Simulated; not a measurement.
**PtS₂: single-point calculation**

PtS₂ (slab, 3 atoms in the cell), computed with DFT, PBE, dispersion d3bj, plane waves, PAW, PAW set soft_1.

The run did not end well. Figures and captions count atoms from 1; the log counts them from 0 in places.

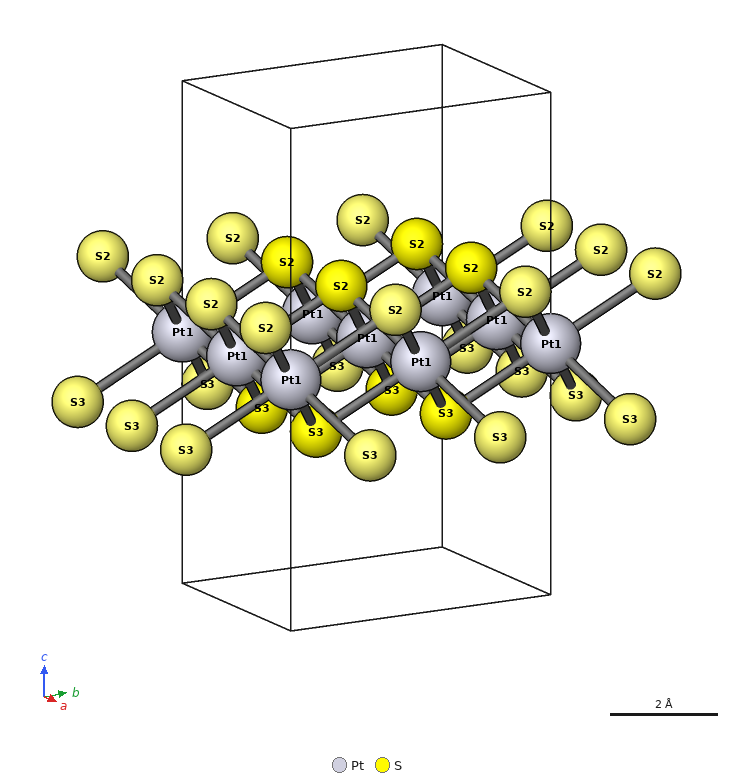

Figure 1. The input geometry (ball-and-stick view of the 2 × 2 repeat of the cell, with the vacuum cut short, seen slightly off an axis; neighbours outside the cell are drawn fainter; atoms are numbered from 1 in the order of the input). An atom can appear more than once, as a periodic image. Near neighbours in the periodic cell (some may lie outside the picture): Pt has 6 S at 2.39 Å; S has 3 Pt at 2.39 Å.

What the run reported:

| quantity | value |
| --- | --- |
| outcome | stopped at the time limit |
| hardware | 1 thread of Arm Neoverse V1, 24 GiB of memory available, shared host |
| wall time | 51 s |
| peak memory | 0.5 GiB |

What went wrong:

Settings chosen away from the usual ones: scf.lower_state_search set to full; basis.ecutwfc removed. The run was cut off by its time limit, so the output is incomplete.

Input file:
```yaml
crystal:
  lattice:
    - [3.5413053603, 0.0, 0.0]
    - [-1.7706526802, 3.0668604046, 0.0]
    - [0.0, 0.0, 22.4677553664]
  atoms:
    - { symbol: Pt, position: [0.0, 0.0, 0.2555635286] }
    - { symbol: S, position: [0.3333333333, 0.6666666667, 0.3108400269] }
    - { symbol: S, position: [0.6666666667, 0.3333333333, 0.2002870303] }
kpoints:
  mp_grid: { grid: [9, 9, 1] }
hamiltonian:
  xc: pbe
  pseudopotentials: { kind: paw, paw: { folder: soft_1 } }
  dispersion: d3bj
scf:
  occupations: { method: gaussian, width: 0.05 }
  lower_state_search: full
output:
  forces: true
  eigenvalues: true
efield:
  axis: 3
  dipole_correction: true
  ramp_width: 0.04
```

Launch command:
```bash
dft run input.yaml --threads 1 --pin off --max-ram 3072MiB --backend cpu --events-out ev --progress --plain --runs-dir out
```

Log:
```
the run goes by scf.lower_state_search full: where its kind and settings allow, a search for a lower-energy state can add stability tests and further SCF calculations, which can take many times as long as the SCF (see the manual's entry of the key); standard usually adds fewer, off none
Engine: dft, aarch64-unknown-linux-gnu
Pseudopotentials: kind: paw
Pseudopotential: Pt, paw, valence charge 18, recommended cutoff 420 eV (normal), [file]
Pseudopotential: S, paw, valence charge 6, recommended cutoff 420 eV (normal), [file]
Functional definition: PBE
  parameter kappa = 0.804
  parameter beta = 0.06672455060314922
  exchange = pbe_x(kappa = kappa, mu = beta*pi^2/3)
  correlation = pbe_c(beta = beta)
Crystal: 3 atoms, lattice volume = 244.015 Å³
Basis set: ecut = 420 eV, 4713 PW (Γ), exchange–correlation on 48×48×320 points (8 copies of the dense FFT grid, shifted against one another)
Bands: 19, of which v1, the nominal top of the filled ones, is band 15 counted from 1 (14 counted from 0)
Symmetry: 6 space group operations
k-points: 12 of 81 (time reversal used)
Non-local potential: Pt, projectors of the file, l = 0: 3, l = 1: 2, l = 2: 2, l = 3: 1
Non-local potential: S, projectors of the file, l = 0: 2, l = 1: 2, l = 2: 1
PAW form: soft (Blöchl's): semilocal exchange-correlation on the pseudo side does not see the compensation charge
PAW one-centre angular grid: Pt, 590 points (default); XC on 64 Gauss nodes
PAW one-centre angular grid: S, 110 points (default); XC on 64 Gauss nodes
Initial density: superposition of atomic densities (neutral atoms: chi_scale 0, normalization atom)
Initial wavefunctions: pseudopotential atomic-orbital guess
Functional: x = pbe(κ = 0.804, μ = 0.2195149727645171), c = pbe(β = 0.06672455060314922)
SCF iter   1: F=—  HF=-14332.102836 eV  |F-HF|=—  |Δ(HF+E_count)|=         —  Δρ=4.91e-2  dr2=7.22e0  ethr=3.10e-3  p=0.000 e·Å  D=1.98e-6 V/Å  ΔV_dip=-0.00 eV  dr2_dipole=1.11e-7  V_vac-E_F(+/−)=4.80/4.80 eV  ⟨swp⟩=10.5  Hψ=1667  notcnv=0
efield: sawtooth ramp at fractional position 0.7356 (placed from the atoms, in the widest stretch of the axis that holds none; the zero of the levels goes with the place), width 0.0400; the density the first Hamiltonian is built on has a dipole p = 0.000 e·Å; the dipole correction subtracts the counter field D = 1.98e-6 V/Å, which shifts the + side's vacuum level by -0.00 eV against the − side's; the planar-averaged density in the ramp window peaks in size at 3.8e-6 e/Å³
preconditioner: auto → none  [insulator: Δε(μ)=1.784 eV  Ē_g=9.238 eV  σ=0.050 eV  W_gap=1.00  n_scr=12 (ndim 8)  ℏωp=11.1 eV  f_vac=0.725  D(μ)=0.00/eV (n_scr^D=0)  ε∞_Penn≈2.5]
SCF iter   2: F=—  HF=-14333.357744 eV  |F-HF|=—  |Δ(HF+E_count)|=    1.25e0  Δρ=5.02e-2  dr2=1.26e1  ethr=3.10e-3  p=-0.000 e·Å  D=-2.01e-4 V/Å  ΔV_dip=0.00 eV  dr2_dipole=6.41e-6  V_vac-E_F(+/−)=6.86/6.86 eV  ⟨swp⟩=4.8  Hψ=802  notcnv=0
SCF iter   3: F=—  HF=-14330.889711 eV  |F-HF|=—  |Δ(HF+E_count)|=    2.47e0  Δρ=1.47e-2  dr2=6.84e-1  ethr=3.10e-3  p=0.000 e·Å  D=2.15e-4 V/Å  ΔV_dip=-0.00 eV  dr2_dipole=4.34e-6  V_vac-E_F(+/−)=5.93/5.93 eV  ⟨swp⟩=4.2  Hψ=703  notcnv=0
SCF iter   4: F=—  HF=-14330.778465 eV  |F-HF|=—  |Δ(HF+E_count)|=   1.11e-1  Δρ=4.34e-3  dr2=6.60e-2  ethr=2.28e-3  p=-0.006 e·Å  D=-4.67e-3 V/Å  ΔV_dip=0.10 eV  dr2_dipole=1.82e-3  V_vac-E_F(+/−)=5.55/5.45 eV  ⟨swp⟩=3.4  Hψ=469  notcnv=0
SCF iter   5: F=—  HF=-14330.783711 eV  |F-HF|=—  |Δ(HF+E_count)|=   5.25e-3  Δρ=3.09e-3  dr2=1.70e-1  ethr=2.20e-4  p=0.025 e·Å  D=1.87e-2 V/Å  ΔV_dip=-0.42 eV  dr2_dipole=2.99e-2  V_vac-E_F(+/−)=5.22/5.64 eV  ⟨swp⟩=4.1  Hψ=512  notcnv=0
SCF iter   6: F=—  HF=-14330.766028 eV  |F-HF|=—  |Δ(HF+E_count)|=   1.77e-2  Δρ=9.82e-4  dr2=4.68e-3  ethr=2.20e-4  p=0.001 e·Å  D=8.10e-4 V/Å  ΔV_dip=-0.02 eV  dr2_dipole=1.16e-4  V_vac-E_F(+/−)=5.42/5.44 eV  ⟨swp⟩=3.2  Hψ=393  notcnv=0
SCF iter   7: F=—  HF=-14330.765430 eV  |F-HF|=—  |Δ(HF+E_count)|=   5.98e-4  Δρ=2.96e-4  dr2=6.17e-4  ethr=1.56e-5  p=-0.001 e·Å  D=-8.09e-4 V/Å  ΔV_dip=0.02 eV  dr2_dipole=2.09e-5  V_vac-E_F(+/−)=5.49/5.47 eV  ⟨swp⟩=2.5  Hψ=430  notcnv=0
SCF iter   8: F=—  HF=-14330.765300 eV  |F-HF|=—  |Δ(HF+E_count)|=   1.30e-4  Δρ=7.72e-5  dr2=4.01e-5  ethr=2.06e-6  p=-0.000 e·Å  D=-3.39e-5 V/Å  ΔV_dip=0.00 eV  dr2_dipole=1.20e-6  V_vac-E_F(+/−)=5.47/5.47 eV  ⟨swp⟩=2.3  Hψ=326  notcnv=0
SCF iter   9: F=—  HF=-14330.765309 eV  |F-HF|=—  |Δ(HF+E_count)|=   8.51e-6  Δρ=1.74e-5  dr2=9.54e-7  ethr=1.34e-7  p=-0.000 e·Å  D=-4.82e-5 V/Å  ΔV_dip=0.00 eV  dr2_dipole=6.65e-8  V_vac-E_F(+/−)=5.46/5.46 eV  ⟨swp⟩=2.3  Hψ=335  notcnv=0
SCF iter  10: F=—  HF=-14330.765309 eV  |F-HF|=—  |Δ(HF+E_count)|=   8.04e-8  Δρ=4.07e-6  dr2=1.89e-7  ethr=3.18e-9  p=0.000 e·Å  D=3.71e-5 V/Å  ΔV_dip=-0.00 eV  dr2_dipole=3.18e-8  V_vac-E_F(+/−)=5.46/5.46 eV  ⟨swp⟩=3.1  Hψ=441  notcnv=0
SCF iter  11: F=-14330.765309 eV  HF=-14330.765309 eV  |F-HF|=1.98e-9  |Δ(HF+E_count)|=   3.89e-8  Δρ=7.63e-7  dr2=2.68e-9  ethr=3.33e-10  p=0.000 e·Å  D=3.37e-6 V/Å  ΔV_dip=-0.00 eV  dr2_dipole=1.06e-10  V_vac-E_F(+/−)=5.46/5.46 eV  ⟨swp⟩=9.2  Hψ=1203  notcnv=0
SCF 1 converged in 11 iterations: F = -14330.765309 eV  dr2 = 2.68e-9
  greatest PAW one-centre occupation: 1.000 electrons in one spin orbital (limit 2), on the Pt atom at site 0 (counted from 0), in its partial waves of l = 0
Symmetry: 1 space group operations
k-points: 41 of 81 (time reversal used)
Initial density: read from a saved state, or passed on in memory by an earlier SCF of this step, an earlier step, the calling program or the single point that the run made first
iter 1 solved again at ethr=4.79e-6 eV; its pass at ethr=3.10e-3 eV (dr2=1.44e-3 eV) is discarded
SCF iter   1: F=—  HF=-14330.765278 eV  |F-HF|=—  |Δ(HF+E_count)|=         —  Δρ=2.39e-6  dr2=8.45e-9  ethr=4.79e-6  p=0.000 e·Å  D=3.37e-6 V/Å  ΔV_dip=-0.00 eV  dr2_dipole=8.76e-11  V_vac-E_F(+/−)=5.46/5.46 eV  ⟨swp⟩=3.2  Hψ=8047  notcnv=0
efield: sawtooth ramp at fractional position 0.7356 (kept from the solve that this one continues, or follows in the run), width 0.0400; the density the first Hamiltonian is built on has a dipole p = 0.000 e·Å; the dipole correction subtracts the counter field D = 3.37e-6 V/Å, which shifts the + side's vacuum level by -0.00 eV against the − side's; the planar-averaged density in the ramp window peaks in size at 3.7e-6 e/Å³
eigensolver tolerance schedule: the retry pair's looser diagonalisation over-reported the residual by 170314.56 of it (diagonalisation noise at an unbounded share of the residual, at the tolerance the schedule requests for it); recorded, not acted on — ethr = c·dr2/N_el stays at c = 1.0e-1
preconditioner: auto → none  [insulator: Δε(μ)=1.836 eV  Ē_g=9.310 eV  σ=0.050 eV  W_gap=1.00  n_scr=12 (ndim 8)  ℏωp=11.1 eV  f_vac=0.731  D(μ)=0.00/eV (n_scr^D=0)  ε∞_Penn≈2.4]
SCF iter   2: F=—  HF=-14330.765309 eV  |F-HF|=—  |Δ(HF+E_count)|=   3.09e-5  Δρ=2.49e-6  dr2=2.42e-8  ethr=2.82e-11  p=-0.000 e·Å  D=-2.33e-6 V/Å  ΔV_dip=0.00 eV  dr2_dipole=1.47e-9  V_vac-E_F(+/−)=5.46/5.46 eV  ⟨swp⟩=6.0  Hψ=3441  notcnv=0
SCF iter   3: F=-14330.765309 eV  HF=-14330.765309 eV  |F-HF|=1.70e-8  |Δ(HF+E_count)|=   2.47e-9  Δρ=1.27e-6  dr2=1.57e-8  ethr=2.82e-11  p=0.000 e·Å  D=7.06e-6 V/Å  ΔV_dip=-0.00 eV  dr2_dipole=2.59e-9  V_vac-E_F(+/−)=5.46/5.46 eV  ⟨swp⟩=1.0  Hψ=2132  notcnv=0
SCF 2 converged in 3 iterations: F = -14330.765309 eV  dr2 = 1.57e-8
Step cancelled. What follows is not a result of the run: it is the report of the last solve that finished, which converged after 3 SCF iterations.
Free energy (F): -14330.765309 eV
Harris-Foulkes:  -14330.765309 eV  (|F-HF|=1.70e-8)
Internal energy: -14330.765309 eV  (E = F + TS)
E sigma→0 (E₀):  -14330.765309 eV
Fermi energy:    -1.763519 eV
Dipole field:    D = -0.000055 V/Å  (p = -0.000074 e·Å, saw-weighted, corrected)
Work function:   Φ+ = 5.4612 eV   Φ− = 5.4600 eV
Levels:          The Fermi level and band energies are counted from a zero that moves with the ramp; work functions are not
--- Per-component energies (eV) ---
  E_band       = -696.839486
  E_kinetic    = 805.348778
  E_local      = -22972.098978  (includes V_loc(G=0)·N_el)
  E_nonlocal   = 271.800079
  E_hartree    = 10985.080147
  E_xc         = -409.290279
  E_vxc        = -435.668082  (∫ρ·V_xc dr)
  E_paw        = -10700.380043  (= ΣΔE_a)
  E_vpaw       = -336.383910  (= ΣTr[D̂ρ^β])
  E_aug_tail   = 0.001107  (compensation charges beyond the density's cutoff)
  E_efield     = 0.000000  (sawtooth field / dipole correction)
  E_vefield    = 0.000000  (∫n·V_field dr)
  E_ewald      = 7689.602060
  E_disp       = -0.828180  (pairwise vdW)
  E_smearing   = -0.000000  (= −TS)
  E_closure    = 0.000000  (closes the sum)
  Σ components = -14330.765309   (vs F -14330.765309, Δ=0.00e0)
End of that report.
Error: SIGTERM received: cancelled by the caller after 4 completed passes of a stability check
```
